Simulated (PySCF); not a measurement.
**Atomic calculation, with input and output: N²⁺**

N²⁺, configuration 1s2 2s1 2p1 3s1, multiplicity 4. Computed at this level: unrestricted PBE, def2-TZVPPD, non-relativistic, point nucleus (PySCF).

## Key numbers

- outcome: converged
- total energy: −51.615672 hartree
- kinetic energy: 51.551640 hartree
- ⟨S²⟩: 3.750
- ⟨L²⟩: 2.02
- SCF iterations: 5
- hardware: 1 CPU thread, shared host

## Notes

The driver held the occupations shell by shell, and empty p levels lie below the filled 3s. This is not the ground configuration of the species.

## Input
```python
from pyscf import gto, scf, dft, mp, cc
import basis_set_exchange as bse
mol = gto.M(atom="N 0 0 0", charge=2, spin=3, symmetry="D2h",
            basis=gto.basis.parse(bse.get_basis("def2-TZVPPD", elements=["N"], fmt="nwchem")))
mf = dft.UKS(mol, xc="PBE")
mf.irrep_nelec = {'Ag': (3, 1), 'B2u': (1, 0)}
mf.kernel()
```

The script is an equivalent of what the driver set up; the driver started from orbitals of its own, so the log can be shorter than this script's would be, and it computed the properties (radii, ⟨L²⟩, response) afterwards. It held the occupations shell by shell, which the script's counts by irreducible representation don't always enforce.

## The program's output (extracts)
```
damping factor = 0
level_shift factor = 0
DIIS = <class 'pyscf.scf.diis.CDIIS'>
diis_start_cycle = 1
diis_space = 10
diis_damp = 0
SCF conv_tol = 1e-09
SCF conv_tol_grad = None
number electrons alpha = 4  beta = 1
XC functionals = PBE
    J. P. Perdew, K. Burke, and M. Ernzerhof.,  Phys. Rev. Lett. 77, 3865 (1996)
    J. P. Perdew, K. Burke, and M. Ernzerhof.,  Phys. Rev. Lett. 78, 1396 (1997)
    J. P. Perdew, K. Burke, and M. Ernzerhof.,  Phys. Rev. Lett. 77, 3865 (1996)
    J. P. Perdew, K. Burke, and M. Ernzerhof.,  Phys. Rev. Lett. 78, 1396 (1997)
cycle= 1 E= -51.6156380516537  delta_E= -0.00227  |g|= 0.00495  |ddm|= 0.215
cycle= 2 E= -51.6156695678623  delta_E= -3.15e-05  |g|= 0.000755  |ddm|= 0.0184
cycle= 3 E= -51.6156717773873  delta_E= -2.21e-06  |g|= 0.000176  |ddm|= 0.00457
cycle= 4 E= -51.6156719135705  delta_E= -1.36e-07  |g|= 5.14e-06  |ddm|= 0.00142
cycle= 5 E= -51.6156719136415  delta_E= -7.1e-11  |g|= 4.51e-07  |ddm|= 3.97e-05
converged SCF energy = -51.6156719136415  <S^2> = 3.7500028  2S+1 = 4.0000014
```

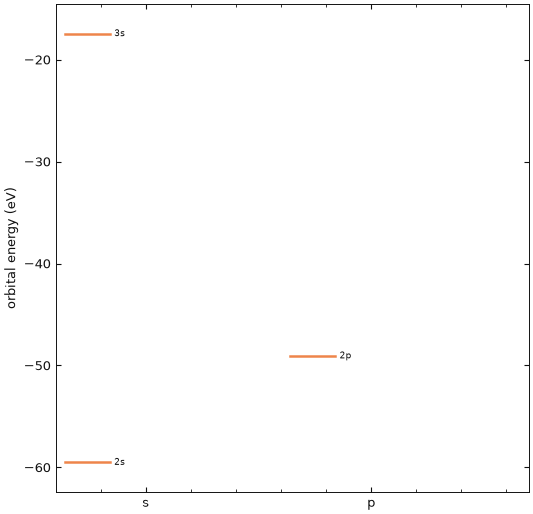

*Orbital energies of the mean field, from the top down to −59.5 eV, by angular momentum, α spin at the left of each column and β at the right; ×n counts the orbitals under one label. Empty levels that the record names by l alone aren't drawn.*

The highest filled orbital is 3s α at −17.5 eV, the lowest empty one p α at −47.9 eV.
